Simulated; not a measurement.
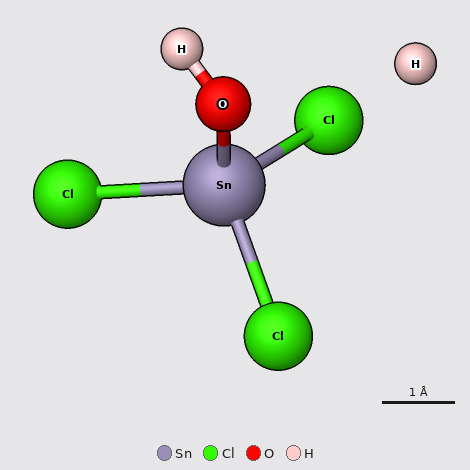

Figure 1. The input geometry (ball-and-stick view, seen at a tilt). Sticks mark near contacts. Bond lengths as drawn: Cl–Sn 2.34 to 2.41 Å, H–O 0.97 Å and O–Sn 1.98 Å.

**Molecular dynamics of SnH2Cl3O (part 1 of 4)**

SnH2Cl3O, multiplicity 2, computed with UKS B3LYP/def2-SVP.

It belongs to a series of runs on one base structure; here: dynamics from the highest image of the converged band.

## Log
```
Engine: dft, x86_64-unknown-linux-gnu
Functional definition: B3LYP
  parameter a0 = 0.2
  parameter ax = 0.72
  parameter ac = 0.81
  exchange = (1 - a0 - ax)*slater_x + ax*b88_x + a0*exact_x
  correlation = (1 - ac)*vwn_rpa_c + ac*lyp_c
1123 factors; integrals over basis functions are off by at most 3.2e-4 eV
mean field evaluation 1: about -45462.9312 eV, gradient 4.0e1 eV
mean field evaluation 2: about -45394.8489 eV, gradient 1.1e2 eV
mean field evaluation 4: about -45468.9353 eV, gradient 1.0e1 eV
mean field evaluation 8: about -45469.5571 eV, gradient 1.9e-1 eV
mean field evaluation 16: about -45469.5578 eV, gradient 2.1e-4 eV
mean field -45469.55776179 eV, -1670.9754273727 hartree, gradient 4.0e-5 eV, S^2 0.759720; 0 other end points of the search recorded, 0 dependent functions left out
the calculation of the forces begins
reference -45469.55805347 eV, -1670.9754380916 hartree; 42, 41 occupied and 62, 63 virtual orbitals, 1123 factors
md step     0: t =     0.00 fs  T =   300.0 K  F+E_penalty+E_count = -45469.55776179 eV  E_kin = 0.193890 eV  conserved = -45469.36387179 eV  (33 SCF iters)
these checks for a lower state are left out or cut short: starts, cluster_reference, orbital_swaps, neighbouring_geometries, increment
1123 factors; integrals over basis functions are off by at most 3.2e-4 eV
mean field -45469.55113988 eV, -1670.9751840218 hartree, gradient 1.3e-5 eV, S^2 0.759653; 0 other end points of the search recorded, 0 dependent functions left out
the calculation of the forces begins
reference -45469.55143114 eV, -1670.9751947256 hartree; 42, 41 occupied and 62, 63 virtual orbitals, 1123 factors
md step     1: t =     0.50 fs  T =   290.0 K  F+E_penalty+E_count = -45469.55113988 eV  E_kin = 0.187413 eV  conserved = -45469.36372644 eV  (35 SCF iters)
[... from here on the SCF iterations and repeated set-up lines of each step are left out, up to the last step ...]
md step     2: t =     1.00 fs  T =   263.5 K  F+E_penalty+E_count = -45469.53343991 eV  E_kin = 0.170316 eV  conserved = -45469.36312371 eV  (36 SCF iters)
md step     3: t =     1.50 fs  T =   234.7 K  F+E_penalty+E_count = -45469.51408501 eV  E_kin = 0.151703 eV  conserved = -45469.36238181 eV  (35 SCF iters)
md step     4: t =     2.00 fs  T =   220.1 K  F+E_penalty+E_count = -45469.50430404 eV  E_kin = 0.142273 eV  conserved = -45469.36203133 eV  (37 SCF iters)
md step     5: t =     2.50 fs  T =   227.4 K  F+E_penalty+E_count = -45469.50933916 eV  E_kin = 0.146991 eV  conserved = -45469.36234848 eV  (36 SCF iters)
md step     6: t =     3.00 fs  T =   249.7 K  F+E_penalty+E_count = -45469.52446979 eV  E_kin = 0.161400 eV  conserved = -45469.36306946 eV  (35 SCF iters)
md step     7: t =     3.50 fs  T =   271.0 K  F+E_penalty+E_count = -45469.53878376 eV  E_kin = 0.175115 eV  conserved = -45469.36366835 eV  (35 SCF iters)
md step     8: t =     4.00 fs  T =   277.1 K  F+E_penalty+E_count = -45469.54288775 eV  E_kin = 0.179064 eV  conserved = -45469.36382364 eV  (35 SCF iters)
md step     9: t =     4.50 fs  T =   263.6 K  F+E_penalty+E_count = -45469.53392783 eV  E_kin = 0.170366 eV  conserved = -45469.36356147 eV  (36 SCF iters)
md step    10: t =     5.00 fs  T =   235.9 K  F+E_penalty+E_count = -45469.51553245 eV  E_kin = 0.152437 eV  conserved = -45469.36309507 eV  (35 SCF iters)
md step    11: t =     5.50 fs  T =   204.4 K  F+E_penalty+E_count = -45469.49473391 eV  E_kin = 0.132094 eV  conserved = -45469.36264036 eV  (36 SCF iters)
md step    12: t =     6.00 fs  T =   179.9 K  F+E_penalty+E_count = -45469.47860671 eV  E_kin = 0.116270 eV  conserved = -45469.36233701 eV  (29 SCF iters)
md step    13: t =     6.50 fs  T =   169.7 K  F+E_penalty+E_count = -45469.47195210 eV  E_kin = 0.109701 eV  conserved = -45469.36225125 eV  (29 SCF iters)
md step    14: t =     7.00 fs  T =   176.0 K  F+E_penalty+E_count = -45469.47613749 eV  E_kin = 0.113739 eV  conserved = -45469.36239806 eV  (30 SCF iters)
md step    15: t =     7.50 fs  T =   195.1 K  F+E_penalty+E_count = -45469.48882507 eV  E_kin = 0.126075 eV  conserved = -45469.36274961 eV  (30 SCF iters)
md step    16: t =     8.00 fs  T =   218.6 K  F+E_penalty+E_count = -45469.50447652 eV  E_kin = 0.141254 eV  conserved = -45469.36322202 eV  (36 SCF iters)
md step    17: t =     8.50 fs  T =   235.4 K  F+E_penalty+E_count = -45469.51580715 eV  E_kin = 0.152153 eV  conserved = -45469.36365434 eV  (36 SCF iters)
md step    18: t =     9.00 fs  T =   236.1 K  F+E_penalty+E_count = -45469.51642016 eV  E_kin = 0.152600 eV  conserved = -45469.36382019 eV  (36 SCF iters)
md step    19: t =     9.50 fs  T =   217.8 K  F+E_penalty+E_count = -45469.50427996 eV  E_kin = 0.140746 eV  conserved = -45469.36353420 eV  (35 SCF iters)
md step    20: t =    10.00 fs  T =   187.9 K  F+E_penalty+E_count = -45469.48430192 eV  E_kin = 0.121452 eV  conserved = -45469.36284971 eV  (36 SCF iters)
md step    21: t =    10.50 fs  T =   162.5 K  F+E_penalty+E_count = -45469.46719579 eV  E_kin = 0.105027 eV  conserved = -45469.36216865 eV  (36 SCF iters)
md step    22: t =    11.00 fs  T =   156.7 K  F+E_penalty+E_count = -45469.46329871 eV  E_kin = 0.101298 eV  conserved = -45469.36200032 eV  (29 SCF iters)
md step    23: t =    11.50 fs  T =   174.3 K  F+E_penalty+E_count = -45469.47513271 eV  E_kin = 0.112648 eV  conserved = -45469.36248434 eV  (30 SCF iters)
md step    24: t =    12.00 fs  T =   204.5 K  F+E_penalty+E_count = -45469.49540338 eV  E_kin = 0.132161 eV  conserved = -45469.36324252 eV  (37 SCF iters)
md step    25: t =    12.50 fs  T =   230.1 K  F+E_penalty+E_count = -45469.51247013 eV  E_kin = 0.148708 eV  conserved = -45469.36376171 eV  (36 SCF iters)
md step    26: t =    13.00 fs  T =   238.6 K  F+E_penalty+E_count = -45469.51798529 eV  E_kin = 0.154177 eV  conserved = -45469.36380844 eV  (36 SCF iters)
md step    27: t =    13.50 fs  T =   227.8 K  F+E_penalty+E_count = -45469.51068742 eV  E_kin = 0.147212 eV  conserved = -45469.36347527 eV  (37 SCF iters)
md step    28: t =    14.00 fs  T =   204.8 K  F+E_penalty+E_count = -45469.49532151 eV  E_kin = 0.132331 eV  conserved = -45469.36299065 eV  (36 SCF iters)
md step    29: t =    14.50 fs  T =   180.6 K  F+E_penalty+E_count = -45469.47925440 eV  E_kin = 0.116697 eV  conserved = -45469.36255724 eV  (36 SCF iters)
md step    30: t =    15.00 fs  T =   165.5 K  F+E_penalty+E_count = -45469.46926203 eV  E_kin = 0.106964 eV  conserved = -45469.36229794 eV  (30 SCF iters)
md step    31: t =    15.50 fs  T =   165.9 K  F+E_penalty+E_count = -45469.46945921 eV  E_kin = 0.107192 eV  conserved = -45469.36226766 eV  (29 SCF iters)
md step    32: t =    16.00 fs  T =   182.4 K  F+E_penalty+E_count = -45469.48032755 eV  E_kin = 0.117854 eV  conserved = -45469.36247342 eV  (30 SCF iters)
md step    33: t =    16.50 fs  T =   210.0 K  F+E_penalty+E_count = -45469.49859257 eV  E_kin = 0.135716 eV  conserved = -45469.36287626 eV  (36 SCF iters)
md step    34: t =    17.00 fs  T =   239.1 K  F+E_penalty+E_count = -45469.51792636 eV  E_kin = 0.154554 eV  conserved = -45469.36337222 eV  (36 SCF iters)
md step    35: t =    17.50 fs  T =   258.3 K  F+E_penalty+E_count = -45469.53072403 eV  E_kin = 0.166951 eV  conserved = -45469.36377253 eV  (36 SCF iters)
md step    36: t =    18.00 fs  T =   258.9 K  F+E_penalty+E_count = -45469.53113566 eV  E_kin = 0.167299 eV  conserved = -45469.36383674 eV  (35 SCF iters)
md step    37: t =    18.50 fs  T =   240.2 K  F+E_penalty+E_count = -45469.51868822 eV  E_kin = 0.155272 eV  conserved = -45469.36341580 eV  (35 SCF iters)
md step    38: t =    19.00 fs  T =   212.9 K  F+E_penalty+E_count = -45469.50025088 eV  E_kin = 0.137587 eV  conserved = -45469.36266418 eV  (35 SCF iters)
md step    39: t =    19.50 fs  T =   193.9 K  F+E_penalty+E_count = -45469.48738122 eV  E_kin = 0.125307 eV  conserved = -45469.36207457 eV  (35 SCF iters)
md step    40: t =    20.00 fs  T =   196.2 K  F+E_penalty+E_count = -45469.48893799 eV  E_kin = 0.126827 eV  conserved = -45469.36211139 eV  (34 SCF iters)
md step    41: t =    20.50 fs  T =   219.1 K  F+E_penalty+E_count = -45469.50436851 eV  E_kin = 0.141623 eV  conserved = -45469.36274525 eV  (35 SCF iters)
md step    42: t =    21.00 fs  T =   248.6 K  F+E_penalty+E_count = -45469.52413363 eV  E_kin = 0.160651 eV  conserved = -45469.36348293 eV  (36 SCF iters)
md step    43: t =    21.50 fs  T =   267.7 K  F+E_penalty+E_count = -45469.53685868 eV  E_kin = 0.173006 eV  conserved = -45469.36385227 eV  (36 SCF iters)
md step    44: t =    22.00 fs  T =   267.2 K  F+E_penalty+E_count = -45469.53645248 eV  E_kin = 0.172717 eV  conserved = -45469.36373505 eV  (36 SCF iters)
md step    45: t =    22.50 fs  T =   249.0 K  F+E_penalty+E_count = -45469.52422678 eV  E_kin = 0.160925 eV  conserved = -45469.36330193 eV  (36 SCF iters)
md step    46: t =    23.00 fs  T =   222.5 K  F+E_penalty+E_count = -45469.50657953 eV  E_kin = 0.143782 eV  conserved = -45469.36279754 eV  (36 SCF iters)
md step    47: t =    23.50 fs  T =   199.4 K  F+E_penalty+E_count = -45469.49127719 eV  E_kin = 0.128870 eV  conserved = -45469.36240768 eV  (29 SCF iters)
md step    48: t =    24.00 fs  T =   189.1 K  F+E_penalty+E_count = -45469.48445193 eV  E_kin = 0.122219 eV  conserved = -45469.36223328 eV  (30 SCF iters)
md step    49: t =    24.50 fs  T =   195.8 K  F+E_penalty+E_count = -45469.48887488 eV  E_kin = 0.126564 eV  conserved = -45469.36231070 eV  (30 SCF iters)
md step    50: t =    25.00 fs  T =   217.7 K  F+E_penalty+E_count = -45469.50331022 eV  E_kin = 0.140683 eV  conserved = -45469.36262711 eV  (30 SCF iters)
md step    51: t =    25.50 fs  T =   247.0 K  F+E_penalty+E_count = -45469.52275873 eV  E_kin = 0.159647 eV  conserved = -45469.36311163 eV  (36 SCF iters)
md step    52: t =    26.00 fs  T =   272.5 K  F+E_penalty+E_count = -45469.53970743 eV  E_kin = 0.176096 eV  conserved = -45469.36361099 eV  (36 SCF iters)
md step    53: t =    26.50 fs  T =   282.8 K  F+E_penalty+E_count = -45469.54667947 eV  E_kin = 0.182793 eV  conserved = -45469.36388616 eV  (36 SCF iters)
md step    54: t =    27.00 fs  T =   272.7 K  F+E_penalty+E_count = -45469.53995950 eV  E_kin = 0.176257 eV  conserved = -45469.36370234 eV  (35 SCF iters)
md step    55: t =    27.50 fs  T =   247.5 K  F+E_penalty+E_count = -45469.52297607 eV  E_kin = 0.159938 eV  conserved = -45469.36303836 eV  (36 SCF iters)
md step    56: t =    28.00 fs  T =   222.8 K  F+E_penalty+E_count = -45469.50622979 eV  E_kin = 0.143967 eV  conserved = -45469.36226237 eV  (37 SCF iters)
md step    57: t =    28.50 fs  T =   216.0 K  F+E_penalty+E_count = -45469.50154097 eV  E_kin = 0.139589 eV  conserved = -45469.36195220 eV  (30 SCF iters)
md step    58: t =    29.00 fs  T =   233.9 K  F+E_penalty+E_count = -45469.51356371 eV  E_kin = 0.151198 eV  conserved = -45469.36236544 eV  (29 SCF iters)
md step    59: t =    29.50 fs  T =   267.6 K  F+E_penalty+E_count = -45469.53608746 eV  E_kin = 0.172924 eV  conserved = -45469.36316351 eV  (36 SCF iters)
md step    60: t =    30.00 fs  T =   298.8 K  F+E_penalty+E_count = -45469.55690939 eV  E_kin = 0.193139 eV  conserved = -45469.36376999 eV  (32 SCF iters)
md step    61: t =    30.50 fs  T =   313.3 K  F+E_penalty+E_count = -45469.56634772 eV  E_kin = 0.202472 eV  conserved = -45469.36387604 eV  (35 SCF iters)
md step    62: t =    31.00 fs  T =   307.3 K  F+E_penalty+E_count = -45469.56215864 eV  E_kin = 0.198608 eV  conserved = -45469.36355076 eV  (35 SCF iters)
md step    63: t =    31.50 fs  T =   287.5 K  F+E_penalty+E_count = -45469.54886957 eV  E_kin = 0.185829 eV  conserved = -45469.36304073 eV  (35 SCF iters)
md step    64: t =    32.00 fs  T =   265.5 K  F+E_penalty+E_count = -45469.53417223 eV  E_kin = 0.171598 eV  conserved = -45469.36257450 eV  (36 SCF iters)
md step    65: t =    32.50 fs  T =   252.3 K  F+E_penalty+E_count = -45469.52532223 eV  E_kin = 0.163031 eV  conserved = -45469.36229169 eV  (29 SCF iters)
md step    66: t =    33.00 fs  T =   254.6 K  F+E_penalty+E_count = -45469.52679689 eV  E_kin = 0.164544 eV  conserved = -45469.36225299 eV  (30 SCF iters)
md step    67: t =    33.50 fs  T =   273.5 K  F+E_penalty+E_count = -45469.53921502 eV  E_kin = 0.176751 eV  conserved = -45469.36246408 eV  (29 SCF iters)
md step    68: t =    34.00 fs  T =   303.8 K  F+E_penalty+E_count = -45469.55922418 eV  E_kin = 0.196344 eV  conserved = -45469.36288027 eV  (36 SCF iters)
md step    69: t =    34.50 fs  T =   335.6 K  F+E_penalty+E_count = -45469.58028974 eV  E_kin = 0.216900 eV  conserved = -45469.36338927 eV  (35 SCF iters)
md step    70: t =    35.00 fs  T =   357.1 K  F+E_penalty+E_count = -45469.59460588 eV  E_kin = 0.230813 eV  conserved = -45469.36379258 eV  (35 SCF iters)
md step    71: t =    35.50 fs  T =   359.6 K  F+E_penalty+E_count = -45469.59627402 eV  E_kin = 0.232429 eV  conserved = -45469.36384477 eV  (35 SCF iters)
md step    72: t =    36.00 fs  T =   342.9 K  F+E_penalty+E_count = -45469.58499225 eV  E_kin = 0.221588 eV  conserved = -45469.36340425 eV  (35 SCF iters)
md step    73: t =    36.50 fs  T =   317.6 K  F+E_penalty+E_count = -45469.56790010 eV  E_kin = 0.205254 eV  conserved = -45469.36264572 eV  (36 SCF iters)
md step    74: t =    37.00 fs  T =   301.0 K  F+E_penalty+E_count = -45469.55663474 eV  E_kin = 0.194559 eV  conserved = -45469.36207535 eV  (34 SCF iters)
md step    75: t =    37.50 fs  T =   305.8 K  F+E_penalty+E_count = -45469.55976266 eV  E_kin = 0.197619 eV  conserved = -45469.36214368 eV  (28 SCF iters)
md step    76: t =    38.00 fs  T =   330.3 K  F+E_penalty+E_count = -45469.57626749 eV  E_kin = 0.213475 eV  conserved = -45469.36279247 eV  (34 SCF iters)
md step    77: t =    38.50 fs  T =   360.3 K  F+E_penalty+E_count = -45469.59637793 eV  E_kin = 0.232859 eV  conserved = -45469.36351871 eV  (34 SCF iters)
md step    78: t =    39.00 fs  T =   379.1 K  F+E_penalty+E_count = -45469.60886224 eV  E_kin = 0.244995 eV  conserved = -45469.36386681 eV  (34 SCF iters)
md step    79: t =    39.50 fs  T =   377.8 K  F+E_penalty+E_count = -45469.60792491 eV  E_kin = 0.244187 eV  conserved = -45469.36373766 eV  (33 SCF iters)
md step    80: t =    40.00 fs  T =   358.6 K  F+E_penalty+E_count = -45469.59504647 eV  E_kin = 0.231739 eV  conserved = -45469.36330766 eV  (34 SCF iters)
md step    81: t =    40.50 fs  T =   330.7 K  F+E_penalty+E_count = -45469.57657242 eV  E_kin = 0.213757 eV  conserved = -45469.36281553 eV  (34 SCF iters)
md step    82: t =    41.00 fs  T =   305.8 K  F+E_penalty+E_count = -45469.56007799 eV  E_kin = 0.197640 eV  conserved = -45469.36243759 eV  (34 SCF iters)
md step    83: t =    41.50 fs  T =   292.8 K  F+E_penalty+E_count = -45469.55151091 eV  E_kin = 0.189244 eV  conserved = -45469.36226663 eV  (28 SCF iters)
md step    84: t =    42.00 fs  T =   295.9 K  F+E_penalty+E_count = -45469.55359261 eV  E_kin = 0.191258 eV  conserved = -45469.36233412 eV  (28 SCF iters)
md step    85: t =    42.50 fs  T =   313.5 K  F+E_penalty+E_count = -45469.56524777 eV  E_kin = 0.202621 eV  conserved = -45469.36262657 eV  (29 SCF iters)
md step    86: t =    43.00 fs  T =   338.5 K  F+E_penalty+E_count = -45469.58184666 eV  E_kin = 0.218767 eV  conserved = -45469.36308009 eV  (34 SCF iters)
md step    87: t =    43.50 fs  T =   360.2 K  F+E_penalty+E_count = -45469.59633275 eV  E_kin = 0.232774 eV  conserved = -45469.36355844 eV  (34 SCF iters)
md step    88: t =    44.00 fs  T =   367.7 K  F+E_penalty+E_count = -45469.60149715 eV  E_kin = 0.237650 eV  conserved = -45469.36384734 eV  (34 SCF iters)
md step    89: t =    44.50 fs  T =   355.3 K  F+E_penalty+E_count = -45469.59334405 eV  E_kin = 0.229620 eV  conserved = -45469.36372453 eV  (34 SCF iters)
md step    90: t =    45.00 fs  T =   326.8 K  F+E_penalty+E_count = -45469.57433503 eV  E_kin = 0.211197 eV  conserved = -45469.36313804 eV  (33 SCF iters)
md step    91: t =    45.50 fs  T =   296.2 K  F+E_penalty+E_count = -45469.55382821 eV  E_kin = 0.191447 eV  conserved = -45469.36238126 eV  (33 SCF iters)
md step    92: t =    46.00 fs  T =   280.7 K  F+E_penalty+E_count = -45469.54341842 eV  E_kin = 0.181434 eV  conserved = -45469.36198465 eV  (27 SCF iters)
md step    93: t =    46.50 fs  T =   289.1 K  F+E_penalty+E_count = -45469.54908533 eV  E_kin = 0.186824 eV  conserved = -45469.36226131 eV  (27 SCF iters)
md step    94: t =    47.00 fs  T =   315.2 K  F+E_penalty+E_count = -45469.56667005 eV  E_kin = 0.203686 eV  conserved = -45469.36298448 eV  (35 SCF iters)
md step    95: t =    47.50 fs  T =   342.7 K  F+E_penalty+E_count = -45469.58513475 eV  E_kin = 0.221509 eV  conserved = -45469.36362580 eV  (34 SCF iters)
md step    96: t =    48.00 fs  T =   356.6 K  F+E_penalty+E_count = -45469.59433009 eV  E_kin = 0.230498 eV  conserved = -45469.36383219 eV  (34 SCF iters)
md step    97: t =    48.50 fs  T =   351.1 K  F+E_penalty+E_count = -45469.59049908 eV  E_kin = 0.226896 eV  conserved = -45469.36360336 eV  (33 SCF iters)
md step    98: t =    49.00 fs  T =   330.3 K  F+E_penalty+E_count = -45469.57664280 eV  E_kin = 0.213497 eV  conserved = -45469.36314566 eV  (33 SCF iters)
md step    99: t =    49.50 fs  T =   304.6 K  F+E_penalty+E_count = -45469.55957299 eV  E_kin = 0.196892 eV  conserved = -45469.36268093 eV  (34 SCF iters)
md step   100: t =    50.00 fs  T =   284.9 K  F+E_penalty+E_count = -45469.54646960 eV  E_kin = 0.184112 eV  conserved = -45469.36235803 eV  (32 SCF iters)
md step   101: t =    50.50 fs  T =   278.8 K  F+E_penalty+E_count = -45469.54241940 eV  E_kin = 0.180168 eV  conserved = -45469.36225096 eV  (27 SCF iters)
md step   102: t =    51.00 fs  T =   288.9 K  F+E_penalty+E_count = -45469.54912420 eV  E_kin = 0.186744 eV  conserved = -45469.36238022 eV  (27 SCF iters)
md step   103: t =    51.50 fs  T =   312.2 K  F+E_penalty+E_count = -45469.56452794 eV  E_kin = 0.201805 eV  conserved = -45469.36272286 eV  (27 SCF iters)
md step   104: t =    52.00 fs  T =   340.5 K  F+E_penalty+E_count = -45469.58323561 eV  E_kin = 0.220036 eV  conserved = -45469.36319951 eV  (33 SCF iters)
md step   105: t =    52.50 fs  T =   362.4 K  F+E_penalty+E_count = -45469.59789394 eV  E_kin = 0.234242 eV  conserved = -45469.36365179 eV  (33 SCF iters)
md step   106: t =    53.00 fs  T =   368.2 K  F+E_penalty+E_count = -45469.60178982 eV  E_kin = 0.237940 eV  conserved = -45469.36384984 eV  (33 SCF iters)
md step   107: t =    53.50 fs  T =   354.0 K  F+E_penalty+E_count = -45469.59238597 eV  E_kin = 0.228791 eV  conserved = -45469.36359513 eV  (32 SCF iters)
md step   108: t =    54.00 fs  T =   326.8 K  F+E_penalty+E_count = -45469.57411657 eV  E_kin = 0.211194 eV  conserved = -45469.36292248 eV  (32 SCF iters)
md step   109: t =    54.50 fs  T =   302.1 K  F+E_penalty+E_count = -45469.55750081 eV  E_kin = 0.195274 eV  conserved = -45469.36222706 eV  (26 SCF iters)
md step   110: t =    55.00 fs  T =   295.6 K  F+E_penalty+E_count = -45469.55306890 eV  E_kin = 0.191034 eV  conserved = -45469.36203498 eV  (27 SCF iters)
md step   111: t =    55.50 fs  T =   311.3 K  F+E_penalty+E_count = -45469.56368485 eV  E_kin = 0.201175 eV  conserved = -45469.36250954 eV  (26 SCF iters)
```

Time and hardware: the B3LYP/def2-SVP dynamics run behind this (7 atoms in its input) took 16 min of wall time on 4 threads of Intel Xeon Platinum 8259CL (Skylake/Cascade Lake), with a peak memory of 0.42 GiB. The command was `dft run input.yaml --threads 4 --pin off --max-ram 5120MiB --backend cpu --events-out ev --progress --plain --runs-dir out`. The host was shared with other jobs. The program was a development build.
